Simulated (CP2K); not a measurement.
**NaLi (lithium sodium): SVWN5/cc-pVTZ**

Aim: the vertical ionisation energy of NaLi (lithium sodium) at SVWN5/cc-pVTZ, from 2 runs. 

Program for the calculation: CP2K 2026.2.

4 further runs of the same task are left out: 2 that didn't finish, 2 set aside as unsound or not needed.

### Step 1. The structure to begin with

NaLi: 2 atoms, total charge 0, spin state singlet. As SMILES, `[Li][Na]`. Geometry: the measured bond length.

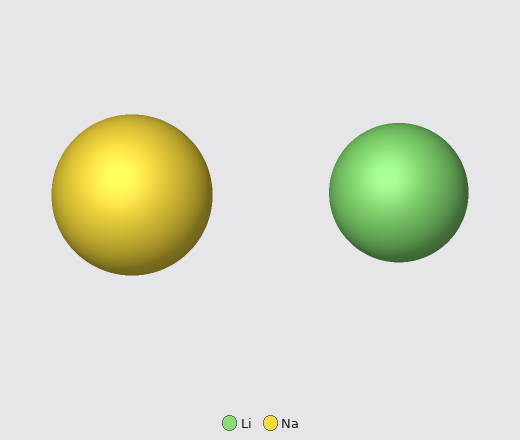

The structure, seen from a chosen angle (lithium green, sodium yellow).

### Step 2. The energy at SVWN5/cc-pVTZ

The input, qs.inp:

```
&GLOBAL
   PROJECT_NAME qs
   RUN_TYPE ENERGY
   PRINT_LEVEL MEDIUM
&END GLOBAL

&FORCE_EVAL
   METHOD QS
   &DFT
      BASIS_SET_FILE_NAME ./cc_pvtz.basis
      POTENTIAL_FILE_NAME POTENTIAL
      CHARGE 0
      MULTIPLICITY 1
      &QS
         METHOD GAPW
         EPS_DEFAULT 1.0E-10
      &END QS
      # plane-wave cutoff in Ry
      &MGRID
         CUTOFF 280
         REL_CUTOFF 50
         NGRIDS 4
      &END MGRID
      # isolated system
      &POISSON
         PERIODIC NONE
         POISSON_SOLVER MULTIPOLE
      &END POISSON
      &SCF
         SCF_GUESS ATOMIC
         EPS_SCF 1.0E-06
         MAX_SCF 40
         &OT ON
            MINIMIZER DIIS
            PRECONDITIONER FULL_ALL
         &END OT
         &OUTER_SCF
            EPS_SCF 1.0E-06
            MAX_SCF 5
         &END OUTER_SCF
      &END SCF
      # functional
      &XC
         &XC_FUNCTIONAL
            &LDA_X
            &END LDA_X
            &LDA_C_VWN
            &END LDA_C_VWN
         &END XC_FUNCTIONAL
      &END XC
      # extra output
      &PRINT
         &MOMENTS
            PERIODIC F
            REFERENCE COM
            MAX_MOMENT 1
         &END MOMENTS
         &MO_CUBES
            NLUMO 1
            NHOMO -1
            WRITE_CUBE F
         &END MO_CUBES
         &LOWDIN ON
         &END LOWDIN
         &HIRSHFELD OFF
         &END HIRSHFELD
      &END PRINT
   &END DFT
   &SUBSYS
      # vacuum box
      &CELL
         ABC [angstrom] 9.4 9.4 12.2
         PERIODIC NONE
      &END CELL
      &COORD
         Li     0.000000     0.000000     0.000000
         Na     0.000000     0.000000     2.810000
      &END COORD
      &TOPOLOGY
         &CENTER_COORDINATES
         &END CENTER_COORDINATES
      &END TOPOLOGY
      &KIND Li
         BASIS_SET cc-pVTZ
         POTENTIAL ALL
         LEBEDEV_GRID 194
         RADIAL_GRID 100
      &END KIND
      &KIND Na
         BASIS_SET cc-pVTZ
         POTENTIAL ALL
         LEBEDEV_GRID 194
         RADIAL_GRID 100
      &END KIND
   &END SUBSYS
&END FORCE_EVAL
```

Run with:

```
$ OMP_NUM_THREADS=1 cp2k.psmp qs.inp > qs.out
```

What it wrote:

```text
CP2K| version string:                                       CP2K version 2026.2
[...]
 GLOBAL| Method name                                                        CP2K
[...]
 GLOBAL| Run type                                                         ENERGY
[...]
 DFT| Spin restricted Kohn-Sham (RKS) calculation                            RKS
 DFT| Multiplicity                                                             1
[...]
 DFT| Charge                                                                   0
[...]
 FUNCTIONAL| LDA_X:
[...]
 FUNCTIONAL| LDA_C_VWN:
[...]
 QS| Method:                                                                GAPW
[...]
 QS| Density cutoff [a.u.]:                                                140.0
[...]
 QS| Relative density cutoff [a.u.]:                                        25.0
[...]
                             - Atoms:                                          2
[...]
                             - Spherical basis functions:                     64
[...]
 Number of electrons:                                                         14
[...]
     1 OT DIIS     0.15E+00    0.6     0.93608764      -142.6443223509 -1.43E+02
[...]
    12 OT DIIS     0.15E+00    0.6     0.00000091      -168.8146176988 -1.89E-10
  *** SCF run converged in    12 steps ***
[...]
  Overlap energy of the core charge distribution:               0.00000000000000
  Self energy of the core charge distribution:               -144.92205433759253
  Core Hamiltonian energy:                                    -26.87714366998607
  Hartree energy:                                              16.16422392150576
  Exchange-correlation energy:                                 -5.77998822719962
[...]
                     Mulliken Population Analysis
 #  Atom  Element  Kind  Atomic population                           Net charge
       1     Li       1          2.758801                              0.241199
       2     Na       2         11.241199                             -0.241199
 # Total charge                             14.000000                 -0.000000
[...]
  Dipole moment [Debye]
    X= -0.8789165E-08 Y= -0.2374133E-08 Z= -0.1938405E+00  Total=      0.1938405
[...]
 HOMO - LUMO gap [eV] :    1.372962
 ENERGY| Total FORCE_EVAL ( QS ) energy [hartree]           -168.814617698756166
[...]
```

Run time: 33 s. Hardware: 1 thread of Arm Neoverse V1, shared host; peak memory 0.54 GiB.

### Step 3. The doublet cation, same level

The input, molecule.xyz:

```xyz
2

Li     0.000000     0.000000     0.000000
Na     0.000000     0.000000     2.810000
```

The input, mol.inp:

```
&GLOBAL
    PROJECT mol
    RUN_TYPE ENERGY
    PRINT_LEVEL MEDIUM
&END

&FORCE_EVAL
    METHOD QUICKSTEP
    &DFT
        BASIS_SET_FILE_NAME ./cc_pvtz.basis
        POTENTIAL_FILE_NAME POTENTIAL
        CHARGE 1
        MULTIPLICITY 2
        UKS T
        &QS
            METHOD GAPW
            EPS_DEFAULT 1.0E-10
        &END
        &MGRID
            CUTOFF 280
            REL_CUTOFF 50
            NGRIDS 4
        &END
        &POISSON
            PERIODIC NONE
            POISSON_SOLVER MULTIPOLE
        &END
        &SCF
            SCF_GUESS ATOMIC
            EPS_SCF 1.0E-06
            MAX_SCF 40
            &OT
                MINIMIZER CG
                PRECONDITIONER FULL_SINGLE_INVERSE
                LINESEARCH 3PNT
            &END
            &OUTER_SCF
                EPS_SCF 1.0E-06
                MAX_SCF 10
            &END
        &END
        &XC
            &XC_FUNCTIONAL
                &LDA_X
                &END
                &LDA_C_VWN
                &END
            &END
        &END
        &PRINT
            &MOMENTS
                PERIODIC F
                REFERENCE COM
                MAX_MOMENT 1
            &END
            &MO_CUBES
                NLUMO 1
                NHOMO -1
                WRITE_CUBE F
            &END
            &LOWDIN ON
            &END
            &HIRSHFELD OFF
            &END
        &END
    &END
    &SUBSYS
        &CELL
            ABC 9.4 9.4 12.2
            PERIODIC NONE
        &END
        &TOPOLOGY
            COORD_FILE_NAME molecule.xyz
            COORD_FILE_FORMAT XYZ
            &CENTER_COORDINATES
            &END
        &END
        &KIND Li
            BASIS_SET cc-pVTZ
            POTENTIAL ALL
            LEBEDEV_GRID 194
            RADIAL_GRID 100
        &END
        &KIND Na
            BASIS_SET cc-pVTZ
            POTENTIAL ALL
            LEBEDEV_GRID 194
            RADIAL_GRID 100
        &END
    &END
&END
```

Run with:

```
$ OMP_NUM_THREADS=1 cp2k.psmp mol.inp > mol.out
```

What it wrote:

```text
CP2K| version string:                                       CP2K version 2026.2
[...]
 GLOBAL| Method name                                                        CP2K
[...]
 GLOBAL| Run type                                                         ENERGY
[...]
 DFT| Spin unrestricted (spin-polarized) Kohn-Sham calculation               UKS
 DFT| Multiplicity                                                             2
[...]
 DFT| Charge                                                                   1
[...]
 FUNCTIONAL| LDA_X:
[...]
 FUNCTIONAL| LDA_C_VWN:
[...]
 QS| Method:                                                                GAPW
[...]
 QS| Density cutoff [a.u.]:                                                140.0
[...]
 QS| Relative density cutoff [a.u.]:                                        25.0
[...]
                             - Atoms:                                          2
[...]
                             - Spherical basis functions:                     64
[...]
 Number of electrons:                                                          7
[...]
     1 OT CG       0.64E-01    1.0     0.70844539      -136.4305137916 -1.36E+02
[...]
    20 OT CG       0.55E-02    1.1     0.00000091      -168.6195483782 -6.74E-12
  *** SCF run converged in    20 steps ***
[...]
  Overlap energy of the core charge distribution:               0.00000000000000
  Self energy of the core charge distribution:               -144.92205433759253
  Core Hamiltonian energy:                                    -26.94474848071919
  Hartree energy:                                              16.31409767373675
  Exchange-correlation energy:                                 -5.65071406540159
[...]
                     Mulliken Population Analysis
 #  Atom  Element  Kind  Atomic population (alpha,beta) Net charge  Spin moment
       1     Li       1         1.471590     1.003392     0.525018     0.468198
       2     Na       2         5.528410     4.996608     0.474982     0.531802
 # Total charge and spin        7.000000     6.000000     1.000000     1.000000
[...]
  Dipole moment [Debye]
    X= -0.7544318E-05 Y=  0.5803060E-06 Z= -0.3626476E+01  Total=      3.6264764
[...]
 HOMO - LUMO gap [eV] :   26.798508
 ENERGY| Total FORCE_EVAL ( QS ) energy [hartree]           -168.619548378233617
[...]
```

It took 5.8 min on 1 thread of Arm Neoverse V1, shared host; peak memory 0.58 GiB.

### Step 4. Outcome

At SVWN5/cc-pVTZ:

| quantity | value |
| --- | --- |
| singlet NaLi: total energy | -168.81462 Eh |
| singlet NaLi: dipole moment | 0.19 D |
| singlet NaLi: HOMO energy | -3.14 eV |
| singlet NaLi: LUMO energy | -1.77 eV |
| singlet NaLi: HOMO–LUMO gap | 1.37 eV |
| doublet cation: total energy | -168.61955 Eh |
| doublet cation: HOMO energy (highest over α and β) | -8.62 eV |
| doublet cation: LUMO energy (lowest over α and β) | -7.38 eV |
| doublet cation: ⟨S²⟩ | 0.750 |
| vertical ionisation energy (to the doublet cation) | 5.308 eV |

Removing an electron at fixed nuclei costs 5.31 eV (512 kJ/mol). The negative HOMO energy of the first species, 3.14 eV, lies 2.17 eV below that difference.
